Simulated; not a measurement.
## Atomic calculation, with input and output: Bi³⁺

System: Bi³⁺ (Z = 83, 80 electrons) in the configuration [Kr] 4d10 4f14 5s2 5p5 5d10 6s2 7s1 (open shells shared over both j by 2j + 1).
Method: Dirac Kohn-Sham, PBEsol, spin-unpolarised, spherical densities, finite nucleus (the in-house radial solver).

## Summary

| quantity | value |
| --- | --- |
| outcome | converged |
| total energy | −21563.2154 hartree |
| kinetic energy | 25183.7269 hartree |
| electron–nucleus energy | −54530.3744 hartree |
| Hartree energy | 8174.6339 hartree |
| exchange–correlation energy | −391.201835 hartree |
| radius at density 0.001 e/bohr³ | 4.74 bohr |
| SCF iterations | 15 |
| hardware | 1 CPU thread, shared host |

## Input file
```
Z 83
configuration [Kr] 4d10 4f14 5s2 5p5 5d10 6s2 7s1 6p0 6d0
relativity Dirac
functional pbe_sol,pbe_sol
spin unpolarised
j_filling average
nucleus finite rms 5.5211 fm
c 137.035999084
```

Energies in input and log are in hartree, lengths in bohr (the nuclear radius in fm).

Launched within a batch (the task file carries these settings):
```bash
python <driver script> task.json out
```

## The program's output
```
1s1/2   1   2.0000       -3324.50241811
2s1/2   1   2.0000        -598.13219569
2p1/2   1   2.0000        -575.07819152
2p3/2   1   4.0000        -489.88280255
3s1/2   1   2.0000        -145.53238222
3p1/2   1   2.0000        -135.04029388
3p3/2   1   4.0000        -115.96707982
3d3/2   1   4.0000         -98.64830609
3d5/2   1   6.0000         -94.60256066
4s1/2   1   2.0000         -34.57209388
4p1/2   1   2.0000         -29.99787602
4p3/2   1   4.0000         -25.29249942
4d3/2   1   4.0000         -17.82098956
4d5/2   1   6.0000         -16.94212234
4f5/2   1   6.0000          -7.24087445
4f7/2   1   8.0000          -7.03854644
5s1/2   1   2.0000          -7.25738491
5p1/2   1   1.6667          -5.65604622
5p3/2   1   3.3333          -4.72698610
5d3/2   1   4.0000          -2.45420627
5d5/2   1   6.0000          -2.33354526
6s1/2   1   2.0000          -1.69146469
7s1/2   1   1.0000          -0.67889605
6p1/2   1   0.0000          -1.28628587
6p3/2   1   0.0000          -1.14724385
6d3/2   1   0.0000          -0.67794263
6d5/2   1   0.0000          -0.66447241
Etot -21563.215427702566
Ekin 25183.72686057123
Encl -54530.374377840126
Eh 8174.63392497182
Exc -391.201835405494
err 3.978681876790159e-09
it 15
```

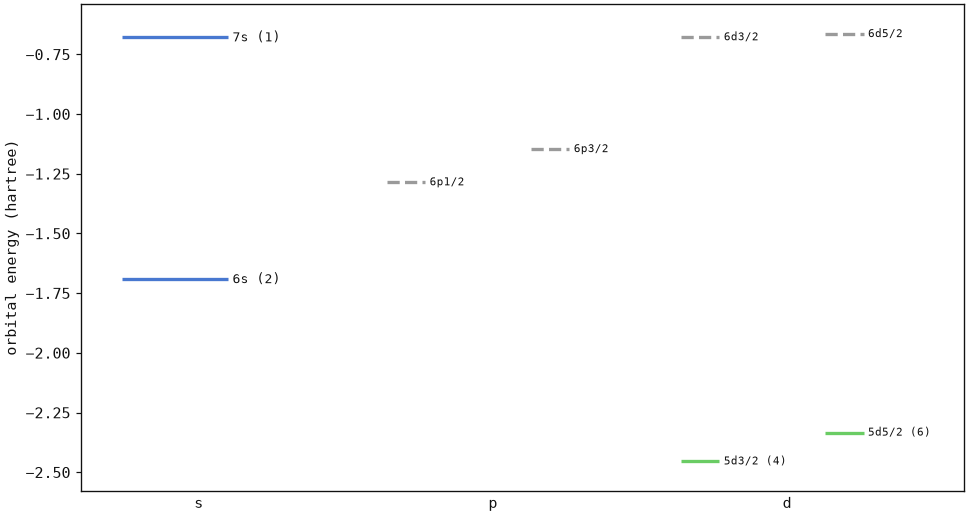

**Figure 1.** The outer levels are drawn by angular momentum (occupations in brackets, the lower j at the left of each column, empty levels dashed). The highest occupied level is 7s at −0.679 hartree. From the top down the occupied levels run 7s (−0.679 hartree), 6s (−1.69 hartree), 5d5/2 (−2.33 hartree), 5d3/2 (−2.45 hartree). The lowest empty level drawn is 6p1/2 at −1.29 hartree, below the highest occupied one, so this filling isn't the aufbau one. Spin-orbit splittings: 6d 0.0135 hartree, 6p 0.139 hartree, 5d 0.121 hartree. The order isn't aufbau: the empty 6p1/2 and 6p3/2 levels lie under the highest occupied one.

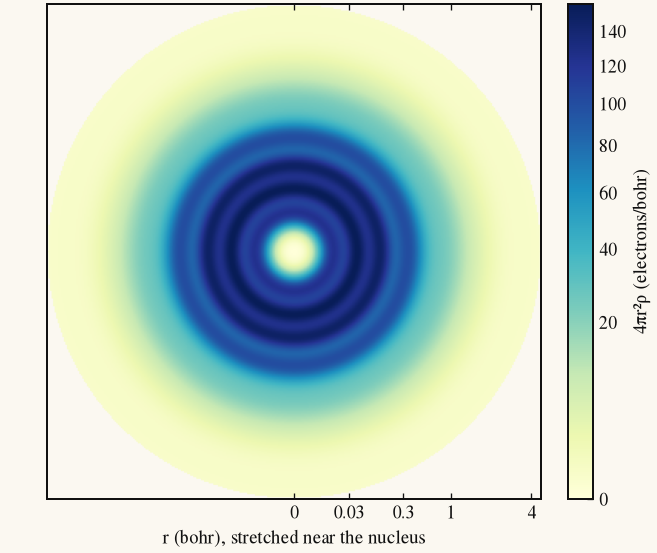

**Figure 2.** The radial density 4πr²ρ as a disc about the nucleus, with the radius drawn as r to the power 0.3. There are 4 maxima, at r = 0.0106, 0.0488, 0.135 and 0.347 bohr, parted by minima at 0.0209, 0.0869 and 0.246 bohr, inside which lie 2.0, 11.1 and 30.1 electrons. The configuration has 7 principal shells, so not every shell has a maximum of its own.

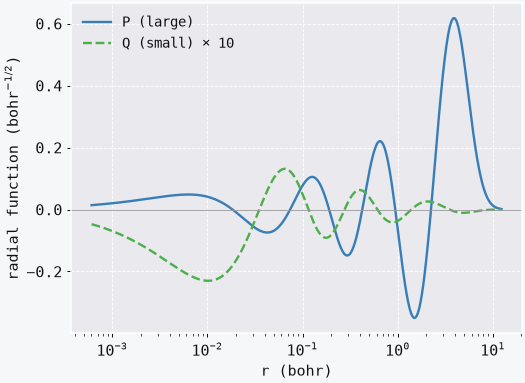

**Figure 3.** The large and small radial components of the 7s1/2 spinor. The spinor has κ = −1: the large component has l = 0 and 6 radial nodes (r = 0.0183, 0.0741, 0.190, 0.425, 0.945 and 2.25 bohr), the small one has l = 1. The small component carries 0.0044 % of the norm; ⟨r⟩ = 4.06 bohr and the eigenvalue is −18.5 eV.

Time and hardware: the run behind this took 0.21 s on one thread (processor not recorded).
